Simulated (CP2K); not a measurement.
# CH3BrSeSi (SMILES [SiH3]C(=[Se])Br), run twice

Wanted: energy and gradient of CH3BrSeSi, PM6.

The results are computed with CP2K 2026.2.

1 further run of the same task is left out (set aside as unsound or not needed).

## (1) Starting point

CH3BrSeSi: 7 atoms, total charge 0, spin state singlet. As SMILES, `[SiH3]C(=[Se])Br`. Geometry: a rough force-field guess.

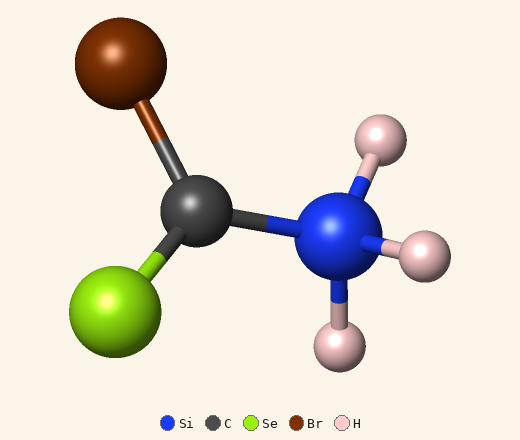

The structure, seen from a chosen angle (silicon blue, carbon dark grey, selenium green, bromine brown, hydrogen pink).

## (2) First attempt

Input file mol.inp:

```
&GLOBAL
   PROJECT mol
   RUN_TYPE ENERGY_FORCE
   PRINT_LEVEL MEDIUM
&END GLOBAL

&FORCE_EVAL
   METHOD QS
   &DFT
      CHARGE 0
      MULTIPLICITY 1
      &QS
         METHOD PM6
         EPS_DEFAULT 1.0E-10
         &SE
            &COULOMB
               CUTOFF [angstrom] 50
               RC_RANGE [angstrom] 0
            &END COULOMB
            &EXCHANGE
               CUTOFF [angstrom] 50
               RC_RANGE [angstrom] 0
            &END EXCHANGE
         &END SE
      &END QS
      &POISSON
         PERIODIC NONE
         POISSON_SOLVER ANALYTIC
      &END POISSON
      &SCF
         SCF_GUESS ATOMIC
         EPS_SCF 1.0E-07
         MAX_SCF 2
         &OT ON
            MINIMIZER DIIS
            PRECONDITIONER FULL_SINGLE_INVERSE
         &END OT
      &END SCF
      &PRINT
         &MOMENTS
            PERIODIC F
            REFERENCE COM
            MAX_MOMENT 1
         &END MOMENTS
         &MO_CUBES
            NLUMO 3
            NHOMO -1
            WRITE_CUBE F
         &END MO_CUBES
         &HIRSHFELD OFF
         &END HIRSHFELD
      &END PRINT
   &END DFT
   &SUBSYS
      &CELL
         ABC [angstrom] 19.2 19.7 18.3
         PERIODIC NONE
      &END CELL
      &COORD
         Si     0.089200     0.802200    -0.134300
         C     -0.106900    -0.965600     0.165100
         Se    -1.686000    -1.826100     0.639900
         Br     1.502200    -2.078000    -0.014000
         H     -0.858400     1.219600    -1.261900
         H     -0.331400     1.599700     1.069400
         H      1.452600     1.180200    -0.509900
      &END COORD
      &TOPOLOGY
         &CENTER_COORDINATES
         &END CENTER_COORDINATES
      &END TOPOLOGY
   &END SUBSYS
   &PRINT
      &FORCES ON
      &END FORCES
   &END PRINT
&END FORCE_EVAL
```

Started as:

```console
$ OMP_NUM_THREADS=1 cp2k.psmp -i mol.inp -o mol.out
```

The program printed:

```text
CP2K| version string:                                       CP2K version 2026.2
 CP2K| Input file name                                                   mol.inp

[... 192 lines left out ...]
  Step     Update method      Time    Convergence         Total energy    Change
[... 11 lines left out ...]
  Total energy [eV]:                                         -538.08264955511663

  Atomic reference energy [eV]:                               606.00901694179379
  Heat of formation [kcal/mol]:                              1566.41936827472819

 *******************************************************************************
 *   ___                                                                       *
 *  /   \                                                                      *
 * [ABORT]                                                                     *
 *  \___/     SCF run NOT converged. To continue the calculation regardless,   *
 *    |             please set the keyword IGNORE_CONVERGENCE_FAILURE.         *
 *  O/|                                                                        *
 * /| |                                                                        *
 * / \                                                            qs_scf.F:702 *
 *******************************************************************************

 ===== Routine Calling Stack =====

            4 scf_env_do_scf
            3 qs_energies
            2 qs_forces
            1 CP2K
```

Run time: 0.99 s. Hardware: 1 thread of Intel Xeon 6975P-C (Granite Rapids), shared host; peak memory 0.18 GiB.

## (3) Diagnosis

No converged result was reached.

The log says `\___/     SCF run NOT converged. To continue the calculation regardless,`. The fault: few scf steps. Among its listed settings the sound run differs in this, and the input shows the rest: iteration cap 50 in place of 2; outer scf 8 in place of 0.

## (4) Try two

Input file run.inp:

```
&GLOBAL
   PROJECT run
   RUN_TYPE ENERGY_FORCE
   PRINT_LEVEL MEDIUM
&END GLOBAL

&FORCE_EVAL
   METHOD QUICKSTEP
   &DFT
      # Quickstep
      &QS
         METHOD PM6
         EPS_DEFAULT 1.0E-10
         &SE
            &COULOMB
               CUTOFF [angstrom] 50
               RC_RANGE [angstrom] 0
            &END COULOMB
            &EXCHANGE
               CUTOFF [angstrom] 50
               RC_RANGE [angstrom] 0
            &END EXCHANGE
         &END SE
      &END QS
      # isolated system
      &POISSON
         PERIODIC NONE
         POISSON_SOLVER ANALYTIC
      &END POISSON
      &SCF
         SCF_GUESS ATOMIC
         EPS_SCF 1.0E-07
         MAX_SCF 50
         &OT
            MINIMIZER DIIS
            PRECONDITIONER FULL_SINGLE_INVERSE
         &END OT
         &OUTER_SCF
            EPS_SCF 1.0E-07
            MAX_SCF 8
         &END OUTER_SCF
      &END SCF
      &PRINT
         &MOMENTS
            PERIODIC F
            REFERENCE COM
            MAX_MOMENT 1
         &END MOMENTS
         &MO_CUBES
            NLUMO 3
            NHOMO -1
            WRITE_CUBE F
         &END MO_CUBES
         &HIRSHFELD OFF
         &END HIRSHFELD
      &END PRINT
   &END DFT
   &SUBSYS
      &CELL
         ABC 19.2 19.7 18.3
         PERIODIC NONE
      &END CELL
      &COORD
         Si     0.089200     0.802200    -0.134300
         C     -0.106900    -0.965600     0.165100
         Se    -1.686000    -1.826100     0.639900
         Br     1.502200    -2.078000    -0.014000
         H     -0.858400     1.219600    -1.261900
         H     -0.331400     1.599700     1.069400
         H      1.452600     1.180200    -0.509900
      &END COORD
      &TOPOLOGY
         &CENTER_COORDINATES
         &END CENTER_COORDINATES
      &END TOPOLOGY
   &END SUBSYS
   # extra output
   &PRINT
      &FORCES ON
      &END FORCES
   &END PRINT
&END FORCE_EVAL
```

Started as:

```console
$ OMP_NUM_THREADS=1 cp2k.psmp -i run.inp > run.out 2>&1
```

The program printed:

```text
CP2K| version string:                                       CP2K version 2026.2
[...]
 GLOBAL| Method name                                                        CP2K
[...]
 GLOBAL| Run type                                                   ENERGY_FORCE
[...]
                             - Atoms:                                          7
[...]
                             - Spherical basis functions:                     29
[...]
 Number of electrons:                                                         24
[...]
     1 OT DIIS     0.80E-01    0.0     0.20572013       -18.8183929704 -1.88E+01
[...]
    21 OT DIIS     0.80E-01    0.0     0.00000009       -22.1885478348 -1.61E-12
  *** SCF run converged in    21 steps ***
  Core-core repulsion energy [eV]:                           1020.80380779947245
  Core Hamiltonian energy [eV]:                              -903.60019353095049
  Two-electron integral energy [eV]:                        -1441.96941324310228
  Electronic energy [eV]:                                   -1624.58490015250163
  Total energy [eV]:                                         -603.78109235302918
  Atomic reference energy [eV]:                               606.00901694179379
  Heat of formation [kcal/mol]:                                51.37716561567363
[...]
 SE_DIPOLE| Moment [Debye]         -0.16287029      -1.00585481       0.12411720
 SE_DIPOLE| Derivative [a.u.]       0.00000000       0.00000000       0.00000000
 *** WARNING in qs_scf_post_se.F:140 :: Printing of MO cube files not ***
 *** implemented for Semi-Empirical method.                           ***
 ENERGY| Total FORCE_EVAL ( QS ) energy [hartree]            -22.188547834827549
 FORCES| Atomic forces [hartree/bohr]
 FORCES|   Atom     x               y               z               |f|
 FORCES|      1 -1.55599546E-02  4.39058627E-02 -1.15758845E-02   4.79983132E-02
 FORCES|      2 -4.40695806E-02 -7.48272154E-02  2.22115431E-02   8.96358899E-02
 FORCES|      3  5.11943143E-02  3.46919622E-02 -1.65898302E-02   6.40282167E-02
 FORCES|      4 -8.82457899E-03  1.17213511E-02 -7.35948101E-05   1.46720374E-02
 FORCES|      5  8.84204877E-03 -6.97010158E-03  9.07319985E-03   1.44598443E-02
 FORCES|      6  2.89649118E-03 -6.84947590E-03 -2.56748878E-03   7.86746337E-03
 FORCES|      7  5.52125990E-03 -1.67238312E-03 -4.77944706E-04   5.78874834E-03
 FORCES| Sum    -5.48172618E-16  4.71844785E-16 -8.32667268E-17
 FORCES| Total atomic force                                       7.28054990E-16
[...]
```

Run time: 1.5 s. Hardware: 1 thread of Intel Xeon 6975P-C (Granite Rapids), shared host; peak memory 0.18 GiB.

## (5) Results

Level: PM6.

| quantity | value |
| --- | --- |
| total energy | -22.18855 Eh |
| dipole moment | 1.03 D |
| heat of formation at this unrelaxed shape | 51.4 kcal/mol |
| largest force on an atom | 4.609 eV/Å |

What this shows: The largest force is 4.61 eV/Å: the shape isn't a stationary point for this species at this level.
